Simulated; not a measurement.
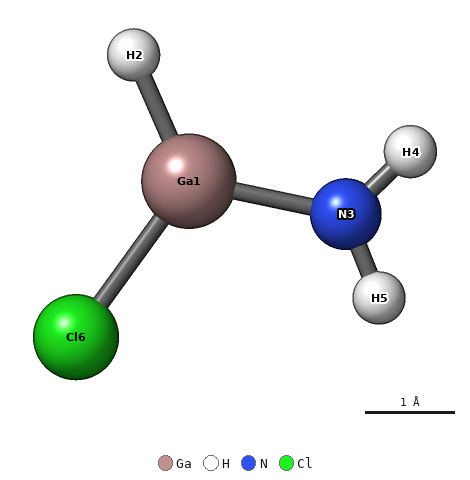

The structure as given in the input (ball-and-stick view, seen on its broad side; atoms are numbered from 1 in the order of the input). Sticks mark near contacts. Bond lengths as drawn: Cl–Ga 2.17 Å, Ga–H 1.55 Å, Ga–N 1.81 Å and H–N 1.01 Å.

# Molecular dynamics of GaNH₃Cl (part 1 of 3)

The run: molecular dynamics of GaNH₃Cl. Method and program: RKS B3LYP/def2-SVP.

It belongs to a series of runs on one base structure; here: dynamics from the start. Figures and captions count atoms from 1; the log counts them from 0 in places.

### Input
```yaml
crystal:
  periodic: [false, false, false]
  atoms:
    - { symbol: Ga, position_ang: [0.057284, -0.050516, 0.026142] }
    - { symbol: H, position_ang: [-0.056324, -0.481037, 1.51242] }
    - { symbol: "N", position_ang: [1.582354, -0.027479, -0.944742] }
    - { symbol: H, position_ang: [2.492006, -0.295477, -0.584992] }
    - { symbol: H, position_ang: [1.621329, 0.262019, -1.916382] }
    - { symbol: Cl, position_ang: [-1.704349, 0.59249, -1.067445] }
basis:
  gaussian: { orbitals: def2-SVP }
hamiltonian:
  xc: b3lyp
md:
  timestep: 0.5
  n_steps: 150
  ensemble: nve
  temperature: 1000.0
  initial_velocities: maxwell_boltzmann
  seed: 900079
```

Run on 1 thread of Intel Xeon (Granite Rapids), 32 GiB of memory available, shared host.

Run as:
```bash
dft run input.yaml --threads 1 --pin off --max-ram 2048MiB --backend cpu --events-out ev --progress --plain --runs-dir out
```

### Log
```
Engine: dft, x86_64-unknown-linux-gnu
Functional definition: B3LYP
  parameter a0 = 0.2
  parameter ax = 0.72
  parameter ac = 0.81
  exchange = (1 - a0 - ax)*slater_x + ax*b88_x + a0*exact_x
  correlation = (1 - ac)*vwn_rpa_c + ac*lyp_c
829 factors; integrals over basis functions are off by at most 4.5e-4 eV
mean field evaluation 1: about -66424.0357 eV, gradient 6.2e1 eV
mean field evaluation 2: about -66393.1019 eV, gradient 1.2e2 eV
mean field evaluation 4: about -66431.3744 eV, gradient 7.8e0 eV
mean field evaluation 8: about -66431.4869 eV, gradient 4.1e-1 eV
mean field evaluation 16: about -66431.4872 eV, gradient 3.8e-5 eV
mean field -66431.48720478 eV, -2441.3121258964 hartree, gradient 3.8e-5 eV, S^2 0.000000; 0 other end points of the search recorded, 0 dependent functions left out
the calculation of the forces begins
reference -66431.48743081 eV, -2441.3121342026 hartree; 29, 29 occupied and 50, 50 virtual orbitals, 829 factors
md step     0: t =     0.00 fs  T =  1000.0 K  F+E_penalty+E_count = -66431.48720478 eV  E_kin = 0.517040 eV  conserved = -66430.97016478 eV  (26 SCF iters)
these checks for a lower state are left out or cut short: starts, cluster_reference, orbital_swaps, neighbouring_geometries, increment
829 factors; integrals over basis functions are off by at most 3.8e-4 eV
mean field -66431.45835777 eV, -2441.3110657884 hartree, gradient 4.9e-6 eV, S^2 0.000000; 0 other end points of the search recorded, 0 dependent functions left out
the calculation of the forces begins
reference -66431.45858246 eV, -2441.3110740455 hartree; 29, 29 occupied and 50, 50 virtual orbitals, 829 factors
md step     1: t =     0.50 fs  T =   944.3 K  F+E_penalty+E_count = -66431.45835777 eV  E_kin = 0.488244 eV  conserved = -66430.97011416 eV  (28 SCF iters)
[... from here on the SCF iterations and repeated set-up lines of each step are left out, up to the last step ...]
md step     2: t =     1.00 fs  T =   792.6 K  F+E_penalty+E_count = -66431.37832645 eV  E_kin = 0.409806 eV  conserved = -66430.96852069 eV  (28 SCF iters)
md step     3: t =     1.50 fs  T =   596.1 K  F+E_penalty+E_count = -66431.27414045 eV  E_kin = 0.308188 eV  conserved = -66430.96595263 eV  (28 SCF iters)
md step     4: t =     2.00 fs  T =   430.1 K  F+E_penalty+E_count = -66431.18634279 eV  E_kin = 0.222389 eV  conserved = -66430.96395385 eV  (29 SCF iters)
md step     5: t =     2.50 fs  T =   352.3 K  F+E_penalty+E_count = -66431.14592661 eV  E_kin = 0.182135 eV  conserved = -66430.96379198 eV  (29 SCF iters)
md step     6: t =     3.00 fs  T =   369.0 K  F+E_penalty+E_count = -66431.15597550 eV  E_kin = 0.190773 eV  conserved = -66430.96520276 eV  (29 SCF iters)
md step     7: t =     3.50 fs  T =   441.6 K  F+E_penalty+E_count = -66431.19518403 eV  E_kin = 0.228317 eV  conserved = -66430.96686697 eV  (25 SCF iters)
md step     8: t =     4.00 fs  T =   520.5 K  F+E_penalty+E_count = -66431.23694812 eV  E_kin = 0.269136 eV  conserved = -66430.96781204 eV  (25 SCF iters)
md step     9: t =     4.50 fs  T =   573.8 K  F+E_penalty+E_count = -66431.26457092 eV  E_kin = 0.296656 eV  conserved = -66430.96791536 eV  (28 SCF iters)
md step    10: t =     5.00 fs  T =   593.4 K  F+E_penalty+E_count = -66431.27429066 eV  E_kin = 0.306790 eV  conserved = -66430.96750016 eV  (29 SCF iters)
md step    11: t =     5.50 fs  T =   588.2 K  F+E_penalty+E_count = -66431.27100327 eV  E_kin = 0.304106 eV  conserved = -66430.96689735 eV  (29 SCF iters)
md step    12: t =     6.00 fs  T =   574.0 K  F+E_penalty+E_count = -66431.26311005 eV  E_kin = 0.296788 eV  conserved = -66430.96632216 eV  (29 SCF iters)
md step    13: t =     6.50 fs  T =   566.6 K  F+E_penalty+E_count = -66431.25885632 eV  E_kin = 0.292944 eV  conserved = -66430.96591233 eV  (28 SCF iters)
md step    14: t =     7.00 fs  T =   576.6 K  F+E_penalty+E_count = -66431.26390787 eV  E_kin = 0.298131 eV  conserved = -66430.96577691 eV  (28 SCF iters)
md step    15: t =     7.50 fs  T =   606.4 K  F+E_penalty+E_count = -66431.27954248 eV  E_kin = 0.313538 eV  conserved = -66430.96600440 eV  (28 SCF iters)
md step    16: t =     8.00 fs  T =   647.4 K  F+E_penalty+E_count = -66431.30136933 eV  E_kin = 0.334744 eV  conserved = -66430.96662548 eV  (29 SCF iters)
md step    17: t =     8.50 fs  T =   680.0 K  F+E_penalty+E_count = -66431.31911540 eV  E_kin = 0.351567 eV  conserved = -66430.96754792 eV  (29 SCF iters)
md step    18: t =     9.00 fs  T =   677.0 K  F+E_penalty+E_count = -66431.31850652 eV  E_kin = 0.350049 eV  conserved = -66430.96845778 eV  (27 SCF iters)
md step    19: t =     9.50 fs  T =   614.4 K  F+E_penalty+E_count = -66431.28647195 eV  E_kin = 0.317668 eV  conserved = -66430.96880390 eV  (28 SCF iters)
md step    20: t =    10.00 fs  T =   486.7 K  F+E_penalty+E_count = -66431.21963593 eV  E_kin = 0.251628 eV  conserved = -66430.96800756 eV  (28 SCF iters)
md step    21: t =    10.50 fs  T =   321.8 K  F+E_penalty+E_count = -66431.13241666 eV  E_kin = 0.166387 eV  conserved = -66430.96602967 eV  (28 SCF iters)
md step    22: t =    11.00 fs  T =   178.9 K  F+E_penalty+E_count = -66431.05637785 eV  E_kin = 0.092503 eV  conserved = -66430.96387498 eV  (29 SCF iters)
md step    23: t =    11.50 fs  T =   118.8 K  F+E_penalty+E_count = -66431.02452734 eV  E_kin = 0.061444 eV  conserved = -66430.96308334 eV  (23 SCF iters)
md step    24: t =    12.00 fs  T =   163.6 K  F+E_penalty+E_count = -66431.04885336 eV  E_kin = 0.084609 eV  conserved = -66430.96424392 eV  (23 SCF iters)
md step    25: t =    12.50 fs  T =   281.4 K  F+E_penalty+E_count = -66431.11188097 eV  E_kin = 0.145517 eV  conserved = -66430.96636355 eV  (28 SCF iters)
md step    26: t =    13.00 fs  T =   411.7 K  F+E_penalty+E_count = -66431.18084036 eV  E_kin = 0.212861 eV  conserved = -66430.96797972 eV  (29 SCF iters)
md step    27: t =    13.50 fs  T =   504.7 K  F+E_penalty+E_count = -66431.22934777 eV  E_kin = 0.260940 eV  conserved = -66430.96840750 eV  (28 SCF iters)
md step    28: t =    14.00 fs  T =   543.1 K  F+E_penalty+E_count = -66431.24863632 eV  E_kin = 0.280782 eV  conserved = -66430.96785474 eV  (28 SCF iters)
md step    29: t =    14.50 fs  T =   538.8 K  F+E_penalty+E_count = -66431.24548885 eV  E_kin = 0.278605 eV  conserved = -66430.96688357 eV  (28 SCF iters)
md step    30: t =    15.00 fs  T =   518.6 K  F+E_penalty+E_count = -66431.23409519 eV  E_kin = 0.268112 eV  conserved = -66430.96598354 eV  (28 SCF iters)
md step    31: t =    15.50 fs  T =   508.5 K  F+E_penalty+E_count = -66431.22837235 eV  E_kin = 0.262932 eV  conserved = -66430.96544046 eV  (27 SCF iters)
md step    32: t =    16.00 fs  T =   525.7 K  F+E_penalty+E_count = -66431.23716105 eV  E_kin = 0.271793 eV  conserved = -66430.96536767 eV  (28 SCF iters)
md step    33: t =    16.50 fs  T =   573.2 K  F+E_penalty+E_count = -66431.26212906 eV  E_kin = 0.296357 eV  conserved = -66430.96577170 eV  (28 SCF iters)
md step    34: t =    17.00 fs  T =   640.1 K  F+E_penalty+E_count = -66431.29755047 eV  E_kin = 0.330974 eV  conserved = -66430.96657626 eV  (29 SCF iters)
md step    35: t =    17.50 fs  T =   703.8 K  F+E_penalty+E_count = -66431.33151014 eV  E_kin = 0.363887 eV  conserved = -66430.96762314 eV  (28 SCF iters)
md step    36: t =    18.00 fs  T =   734.9 K  F+E_penalty+E_count = -66431.34859429 eV  E_kin = 0.379967 eV  conserved = -66430.96862707 eV  (28 SCF iters)
md step    37: t =    18.50 fs  T =   706.8 K  F+E_penalty+E_count = -66431.33459778 eV  E_kin = 0.365448 eV  conserved = -66430.96914961 eV  (28 SCF iters)
md step    38: t =    19.00 fs  T =   608.8 K  F+E_penalty+E_count = -66431.28345436 eV  E_kin = 0.314776 eV  conserved = -66430.96867846 eV  (27 SCF iters)
md step    39: t =    19.50 fs  T =   459.9 K  F+E_penalty+E_count = -66431.20477139 eV  E_kin = 0.237804 eV  conserved = -66430.96696690 eV  (27 SCF iters)
md step    40: t =    20.00 fs  T =   313.5 K  F+E_penalty+E_count = -66431.12667053 eV  E_kin = 0.162116 eV  conserved = -66430.96455434 eV  (27 SCF iters)
md step    41: t =    20.50 fs  T =   239.5 K  F+E_penalty+E_count = -66431.08667055 eV  E_kin = 0.123808 eV  conserved = -66430.96286247 eV  (28 SCF iters)
md step    42: t =    21.00 fs  T =   284.6 K  F+E_penalty+E_count = -66431.11035993 eV  E_kin = 0.147167 eV  conserved = -66430.96319252 eV  (27 SCF iters)
md step    43: t =    21.50 fs  T =   439.5 K  F+E_penalty+E_count = -66431.19263347 eV  E_kin = 0.227219 eV  conserved = -66430.96541473 eV  (29 SCF iters)
md step    44: t =    22.00 fs  T =   641.1 K  F+E_penalty+E_count = -66431.29953277 eV  E_kin = 0.331462 eV  conserved = -66430.96807038 eV  (27 SCF iters)
md step    45: t =    22.50 fs  T =   811.6 K  F+E_penalty+E_count = -66431.38936471 eV  E_kin = 0.419622 eV  conserved = -66430.96974231 eV  (27 SCF iters)
md step    46: t =    23.00 fs  T =   897.7 K  F+E_penalty+E_count = -66431.43412811 eV  E_kin = 0.464155 eV  conserved = -66430.96997336 eV  (27 SCF iters)
md step    47: t =    23.50 fs  T =   886.6 K  F+E_penalty+E_count = -66431.42752285 eV  E_kin = 0.458415 eV  conserved = -66430.96910802 eV  (28 SCF iters)
md step    48: t =    24.00 fs  T =   798.7 K  F+E_penalty+E_count = -66431.38069318 eV  E_kin = 0.412943 eV  conserved = -66430.96775014 eV  (27 SCF iters)
md step    49: t =    24.50 fs  T =   671.0 K  F+E_penalty+E_count = -66431.31333174 eV  E_kin = 0.346930 eV  conserved = -66430.96640189 eV  (28 SCF iters)
md step    50: t =    25.00 fs  T =   542.3 K  F+E_penalty+E_count = -66431.24575192 eV  E_kin = 0.280378 eV  conserved = -66430.96537366 eV  (29 SCF iters)
md step    51: t =    25.50 fs  T =   442.7 K  F+E_penalty+E_count = -66431.19371547 eV  E_kin = 0.228898 eV  conserved = -66430.96481785 eV  (29 SCF iters)
md step    52: t =    26.00 fs  T =   388.6 K  F+E_penalty+E_count = -66431.16570843 eV  E_kin = 0.200913 eV  conserved = -66430.96479513 eV  (29 SCF iters)
md step    53: t =    26.50 fs  T =   380.2 K  F+E_penalty+E_count = -66431.16185535 eV  E_kin = 0.196556 eV  conserved = -66430.96529924 eV  (29 SCF iters)
md step    54: t =    27.00 fs  T =   402.0 K  F+E_penalty+E_count = -66431.17410847 eV  E_kin = 0.207875 eV  conserved = -66430.96623341 eV  (28 SCF iters)
md step    55: t =    27.50 fs  T =   426.9 K  F+E_penalty+E_count = -66431.18805349 eV  E_kin = 0.220710 eV  conserved = -66430.96734368 eV  (27 SCF iters)
md step    56: t =    28.00 fs  T =   423.7 K  F+E_penalty+E_count = -66431.18725094 eV  E_kin = 0.219092 eV  conserved = -66430.96815941 eV  (28 SCF iters)
md step    57: t =    28.50 fs  T =   372.6 K  F+E_penalty+E_count = -66431.16071608 eV  E_kin = 0.192635 eV  conserved = -66430.96808081 eV  (28 SCF iters)
md step    58: t =    29.00 fs  T =   280.4 K  F+E_penalty+E_count = -66431.11176246 eV  E_kin = 0.144987 eV  conserved = -66430.96677547 eV  (27 SCF iters)
md step    59: t =    29.50 fs  T =   188.2 K  F+E_penalty+E_count = -66431.06206196 eV  E_kin = 0.097314 eV  conserved = -66430.96474842 eV  (27 SCF iters)
md step    60: t =    30.00 fs  T =   154.2 K  F+E_penalty+E_count = -66431.04310248 eV  E_kin = 0.079741 eV  conserved = -66430.96336188 eV  (29 SCF iters)
md step    61: t =    30.50 fs  T =   216.8 K  F+E_penalty+E_count = -66431.07585457 eV  E_kin = 0.112102 eV  conserved = -66430.96375258 eV  (24 SCF iters)
md step    62: t =    31.00 fs  T =   364.9 K  F+E_penalty+E_count = -66431.15436922 eV  E_kin = 0.188692 eV  conserved = -66430.96567692 eV  (28 SCF iters)
md step    63: t =    31.50 fs  T =   544.2 K  F+E_penalty+E_count = -66431.24921613 eV  E_kin = 0.281399 eV  conserved = -66430.96781748 eV  (28 SCF iters)
md step    64: t =    32.00 fs  T =   691.7 K  F+E_penalty+E_count = -66431.32668103 eV  E_kin = 0.357619 eV  conserved = -66430.96906201 eV  (27 SCF iters)
md step    65: t =    32.50 fs  T =   767.2 K  F+E_penalty+E_count = -66431.36585649 eV  E_kin = 0.396683 eV  conserved = -66430.96917380 eV  (28 SCF iters)
md step    66: t =    33.00 fs  T =   763.5 K  F+E_penalty+E_count = -66431.36329347 eV  E_kin = 0.394766 eV  conserved = -66430.96852786 eV  (28 SCF iters)
md step    67: t =    33.50 fs  T =   697.2 K  F+E_penalty+E_count = -66431.32808680 eV  E_kin = 0.360473 eV  conserved = -66430.96761334 eV  (28 SCF iters)
md step    68: t =    34.00 fs  T =   595.3 K  F+E_penalty+E_count = -66431.27455457 eV  E_kin = 0.307802 eV  conserved = -66430.96675239 eV  (28 SCF iters)
md step    69: t =    34.50 fs  T =   485.2 K  F+E_penalty+E_count = -66431.21693860 eV  E_kin = 0.250863 eV  conserved = -66430.96607590 eV  (27 SCF iters)
md step    70: t =    35.00 fs  T =   389.3 K  F+E_penalty+E_count = -66431.16689796 eV  E_kin = 0.201291 eV  conserved = -66430.96560732 eV  (27 SCF iters)
md step    71: t =    35.50 fs  T =   323.6 K  F+E_penalty+E_count = -66431.13270673 eV  E_kin = 0.167339 eV  conserved = -66430.96536811 eV  (26 SCF iters)
md step    72: t =    36.00 fs  T =   296.4 K  F+E_penalty+E_count = -66431.11868911 eV  E_kin = 0.153255 eV  conserved = -66430.96543366 eV  (27 SCF iters)
md step    73: t =    36.50 fs  T =   306.0 K  F+E_penalty+E_count = -66431.12410492 eV  E_kin = 0.158207 eV  conserved = -66430.96589805 eV  (26 SCF iters)
md step    74: t =    37.00 fs  T =   339.2 K  F+E_penalty+E_count = -66431.14209697 eV  E_kin = 0.175378 eV  conserved = -66430.96671891 eV  (25 SCF iters)
md step    75: t =    37.50 fs  T =   373.9 K  F+E_penalty+E_count = -66431.16088331 eV  E_kin = 0.193336 eV  conserved = -66430.96754713 eV  (25 SCF iters)
md step    76: t =    38.00 fs  T =   390.0 K  F+E_penalty+E_count = -66431.16940284 eV  E_kin = 0.201637 eV  conserved = -66430.96776547 eV  (25 SCF iters)
md step    77: t =    38.50 fs  T =   385.5 K  F+E_penalty+E_count = -66431.16627440 eV  E_kin = 0.199315 eV  conserved = -66430.96695906 eV  (25 SCF iters)
md step    78: t =    39.00 fs  T =   385.6 K  F+E_penalty+E_count = -66431.16495215 eV  E_kin = 0.199381 eV  conserved = -66430.96557147 eV  (25 SCF iters)
md step    79: t =    39.50 fs  T =   428.2 K  F+E_penalty+E_count = -66431.18625159 eV  E_kin = 0.221394 eV  conserved = -66430.96485777 eV  (27 SCF iters)
md step    80: t =    40.00 fs  T =   530.4 K  F+E_penalty+E_count = -66431.23992713 eV  E_kin = 0.274216 eV  conserved = -66430.96571139 eV  (28 SCF iters)
md step    81: t =    40.50 fs  T =   666.1 K  F+E_penalty+E_count = -66431.31206074 eV  E_kin = 0.344425 eV  conserved = -66430.96763557 eV  (29 SCF iters)
md step    82: t =    41.00 fs  T =   779.4 K  F+E_penalty+E_count = -66431.37227120 eV  E_kin = 0.402989 eV  conserved = -66430.96928193 eV  (28 SCF iters)
md step    83: t =    41.50 fs  T =   819.6 K  F+E_penalty+E_count = -66431.39349686 eV  E_kin = 0.423763 eV  conserved = -66430.96973405 eV  (28 SCF iters)
md step    84: t =    42.00 fs  T =   768.4 K  F+E_penalty+E_count = -66431.36630072 eV  E_kin = 0.397303 eV  conserved = -66430.96899821 eV  (28 SCF iters)
md step    85: t =    42.50 fs  T =   642.5 K  F+E_penalty+E_count = -66431.29982946 eV  E_kin = 0.332219 eV  conserved = -66430.96761032 eV  (28 SCF iters)
md step    86: t =    43.00 fs  T =   479.8 K  F+E_penalty+E_count = -66431.21423812 eV  E_kin = 0.248099 eV  conserved = -66430.96613864 eV  (29 SCF iters)
md step    87: t =    43.50 fs  T =   322.9 K  F+E_penalty+E_count = -66431.13191693 eV  E_kin = 0.166957 eV  conserved = -66430.96495956 eV  (29 SCF iters)
md step    88: t =    44.00 fs  T =   207.0 K  F+E_penalty+E_count = -66431.07127192 eV  E_kin = 0.107014 eV  conserved = -66430.96425774 eV  (29 SCF iters)
md step    89: t =    44.50 fs  T =   153.4 K  F+E_penalty+E_count = -66431.04341810 eV  E_kin = 0.079317 eV  conserved = -66430.96410067 eV  (24 SCF iters)
```

Time and hardware: the B3LYP/def2-SVP dynamics run behind this (6 atoms in its input) took 4 min of wall time on one thread of Intel Xeon 6975P-C (Granite Rapids). The machine was shared with other jobs. The program was a development build.
